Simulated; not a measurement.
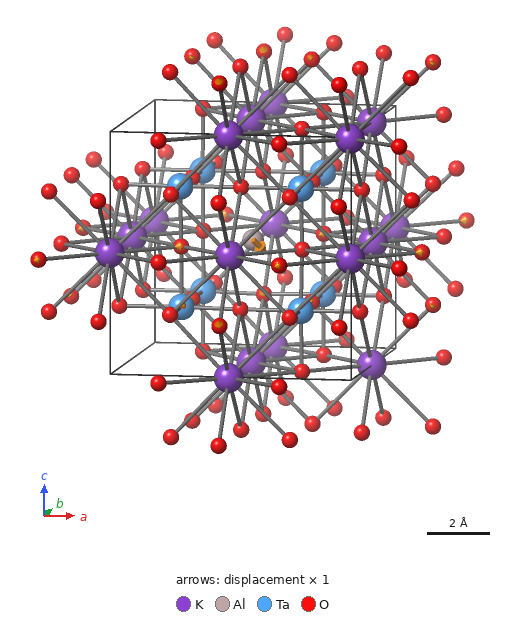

A relaxation of a defect cell of composition K$_{7}$AlTa$_{8}$O$_{23}$. The starting structure is drawn; orange arrows show the displacements, at their true length.

A ball-and-stick model of the cell of the calculation (origin shifted), seen slightly off an axis.

The calculation used DFT, PBEsol, PAW, plane waves.

The input:
```yaml
crystal:
  lattice:
    - [7.970878, 0.000000, 0.000000]
    - [0.000000, 7.970878, 0.000000]
    - [0.000000, 0.000000, 7.970878]
  atoms:
    - { symbol: K, position: [0.997370, 0.002237, 0.994885] }
    - { symbol: K, position: [0.000105, 0.996277, 0.501268] }
    - { symbol: K, position: [0.996106, 0.500291, 0.997972] }
    - { symbol: K, position: [0.000353, 0.503067, 0.502281] }
    - { symbol: K, position: [0.494368, 0.996410, 0.998021] }
    - { symbol: K, position: [0.498599, 0.999621, 0.501941] }
    - { symbol: K, position: [0.495634, 0.501008, 0.996788] }
    - { symbol: Al, position: [0.503228, 0.496548, 0.501270], spin: 0.667 }
    - { symbol: Ta, position: [0.251872, 0.249768, 0.251473], spin: 0.667 }
    - { symbol: Ta, position: [0.246806, 0.247143, 0.748787], spin: 0.667 }
    - { symbol: Ta, position: [0.250275, 0.746558, 0.252768] }
    - { symbol: Ta, position: [0.246612, 0.750580, 0.748128] }
    - { symbol: Ta, position: [0.747496, 0.248625, 0.248115] }
    - { symbol: Ta, position: [0.748998, 0.247044, 0.751665] }
    - { symbol: Ta, position: [0.747509, 0.747533, 0.251216] }
    - { symbol: Ta, position: [0.747035, 0.750757, 0.751152] }
    - { symbol: O, position: [0.249988, 0.252990, 0.500480] }
    - { symbol: O, position: [0.248724, 0.749333, 0.002161] }
    - { symbol: O, position: [0.249124, 0.750145, 0.499995] }
    - { symbol: O, position: [0.752095, 0.249066, 0.997449] }
    - { symbol: O, position: [0.752743, 0.250523, 0.500252] }
    - { symbol: O, position: [0.750032, 0.750836, 0.999686] }
    - { symbol: O, position: [0.750068, 0.750336, 0.499782] }
    - { symbol: O, position: [0.994894, 0.243923, 0.251066] }
    - { symbol: O, position: [0.000530, 0.252892, 0.751160] }
    - { symbol: O, position: [0.999463, 0.751409, 0.249655] }
    - { symbol: O, position: [0.998155, 0.747275, 0.748074] }
    - { symbol: O, position: [0.496608, 0.248984, 0.247477] }
    - { symbol: O, position: [0.500066, 0.247471, 0.751849] }
    - { symbol: O, position: [0.501717, 0.751814, 0.244128] }
    - { symbol: O, position: [0.499000, 0.748223, 0.751089] }
    - { symbol: O, position: [0.250288, 0.002459, 0.251551] }
    - { symbol: O, position: [0.254570, 0.000306, 0.747924] }
    - { symbol: O, position: [0.250775, 0.498544, 0.251582] }
    - { symbol: O, position: [0.250713, 0.497266, 0.750568] }
    - { symbol: O, position: [0.748208, 0.995873, 0.252704] }
    - { symbol: O, position: [0.747659, 0.002563, 0.747662] }
    - { symbol: O, position: [0.747086, 0.498197, 0.251025] }
    - { symbol: O, position: [0.749537, 0.501042, 0.748979] }
  symmetry: { detect: false }
kpoints:
  mp_grid: { grid: [1, 1, 1], shift: [0.25, 0.25, 0.25] }
hamiltonian:
  xc: pbesol
magnetization:
  spin_polarized: true
scf:
  occupations: { method: fermi_dirac, width: 0.01 }
relax:
  f_tol: 0.03
  max_steps: 80
  escape_saddle: false
  adjacent_minimum: "off"
output:
  forces: true
  eigenvalues: true
  populations: true
```

Command:
```bash
dft run in.yaml --threads 7 --pin off --max-ram 13300MiB --runs-dir r --events-out ev --progress --plain
```

### Atoms of which element are displaced furthest, and by how much?

Aluminium: up to 0.74 Å, against 0.27 Å for oxygen.

### What did the optimiser do to the structure, and how much energy did it gain?

The energy falls by 0.708 eV per cell of the calculation in 17 geometry steps. Largest force component: 0.98 eV/Å at the start, 0.029 eV/Å at the end. Al8 moves most: 0.74 Å along [1 1 −1]. By element the largest moves are Al 0.74 Å, O 0.27 Å, Ta 0.21 Å, K 0.09 Å. The cell stays as it was. Among the contacts that change: Al8–O30 2.888 → 2.037 Å, Al8–O38 2.785 → 2.038 Å, Al8–O23 2.822 → 2.105 Å, Al8–Ta15 3.430 → 2.818 Å. New bonds form, among them: Al8–O23 (2.82 → 2.11 Å), Al8–O30 (2.89 → 2.04 Å), Al8–O38 (2.79 → 2.04 Å). Bond angles that change, for instance: Ta9–O17–Ta10 177.9° → 156.9°, O17–Ta9–O34 89.2° → 105.7°, Ta13–O38–Ta15 179.3° → 164.0°. The program noted that the starting moments weren't kept. The run took 2.4 min on 7 threads of Arm Neoverse-V2, peak memory 1.5 GiB.

Limits of the set-up: the periodic images lie only 8.0 Å apart, so the values are limited by the cell's size.
